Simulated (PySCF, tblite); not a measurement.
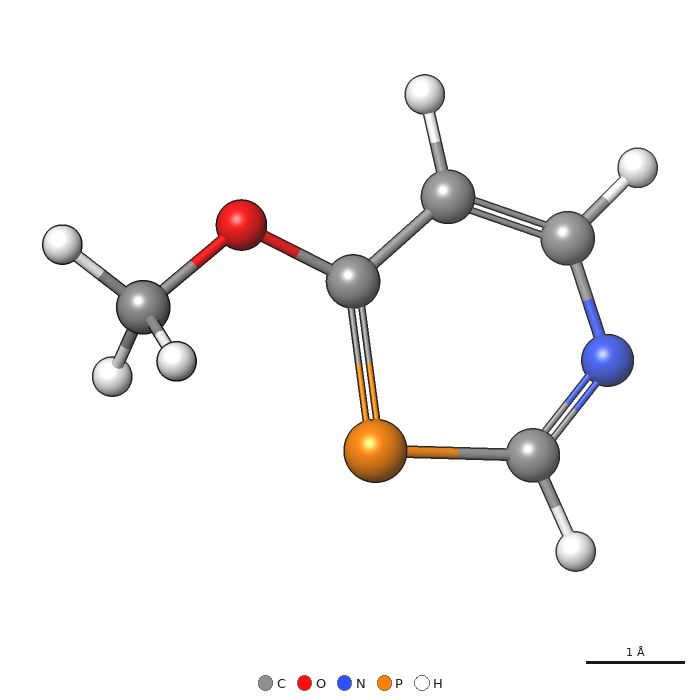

Ball-and-stick drawing of a structure.

Computed geometry: GFN2-xTB optimisation. A GFN2-xTB frequency run at this geometry shows a minimum.

Give the formula.

C₅H₆NOP, 14 atoms: 5 carbon, 6 hydrogen, 1 nitrogen, 1 oxygen and 1 phosphorus.

Does it have rings?

Independent rings (smallest set): 1 of 6 members, 1 of them aromatic.

Which point group does it belong to?

Cs.

Count the bonded pairs by element.

6 C–H, 2 C–O, 2 C–C, 2 C–N, 2 C–P.

The parts below concern this one geometry. Atoms keep their numbers from picture to picture.

## Electronic properties

A GFN2-xTB frequency run at this geometry shows a minimum. Level of theory: PBE0/pcSseg-1, gas phase (PySCF 2.14.0).

Give the HOMO energy (Kohn–Sham orbital) at this level.

−7.09 eV.

Give the HOMO–LUMO gap at this level.

5.48 eV.

Give the dipole moment at this level.

2.43 D.

## NMR shielding

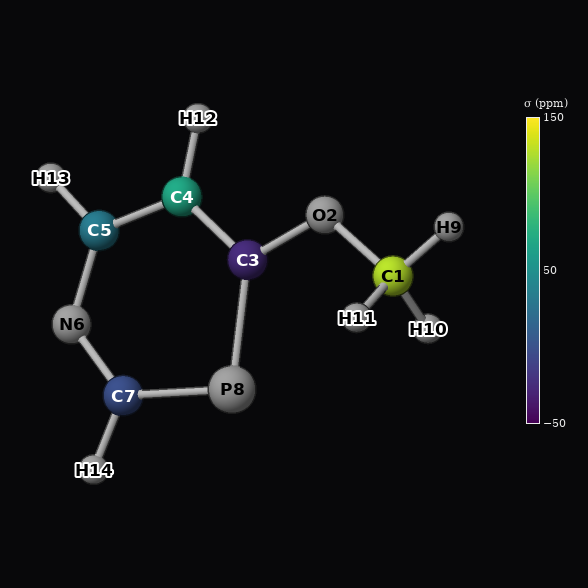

Atoms are coloured by their isotropic NMR shieldings (C only, the others grey). A GFN2-xTB frequency run at this geometry shows a minimum. Properties computed with GIAO PBE0/pcSseg-1 NMR shielding, non-relativistic, gas phase (PySCF 2.14.0).

Which C atom is the most shielded (lowest chemical shift)?

C1 (128.0 ppm).

Which C atom is the least shielded (highest chemical shift)?

C3 (−24.8 ppm).

How wide is the range of C shifts?

152.8 ppm.

Give the isotropic NMR shieldings of the C atoms atom by atom.

```
atom  σ (ppm)
  C1    128.0
  C3    −24.8
  C4     69.5
  C5     32.3
  C7     −1.5
```

## Ring current

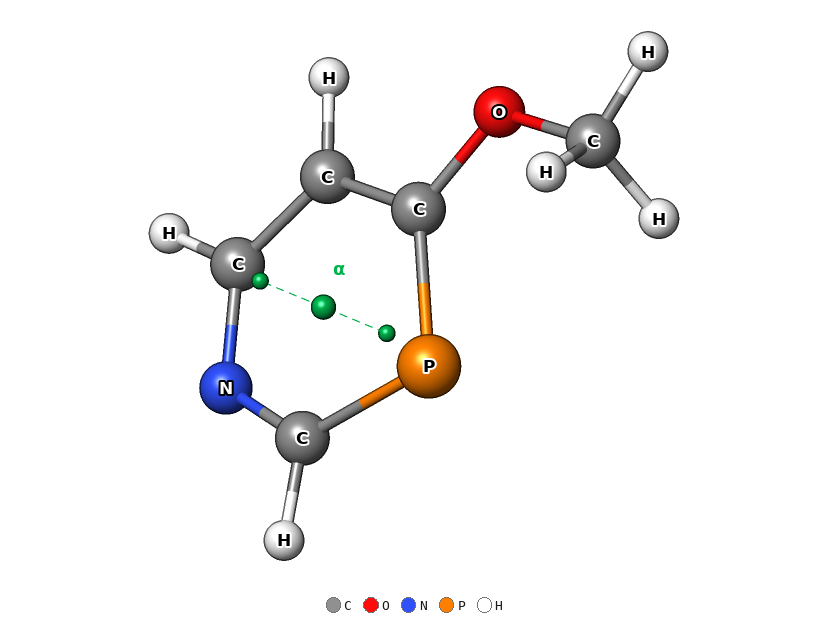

The small points mark where nucleus-independent chemical shifts (NICS) were computed: at the centre of each lettered ring and 1 Å above and below it. A GFN2-xTB frequency run at this geometry shows a minimum. Properties computed with GIAO PBE0/pcSseg-1 NMR shielding, non-relativistic, gas phase (PySCF 2.14.0).

Give NICS(0), NICS(1) and the out-of-plane component NICS(1)zz for each ring (means of the two sides).

```tsv
ring	members	NICS(0)	NICS(1)	NICS(1)zz
α	C4NP	−7.7	−10.6	−25.4
```

Values in ppm.

What do the values say about the ring currents?

Ring α: diatropic, as in an aromatic ring. NICS is one index among several.

The geometry is semi-empirical. Around P such bond lengths and angles can be off by a tenth of an ångström or more and by several degrees, and values that hang on the shape move with them.

Wall time with 14 atoms in the input: PBE0/pcSseg-1 NMR shielding in PySCF, 23 s, on one thread of Arm Neoverse V1. Time covers all that its run computed. The hosts were shared with other jobs.
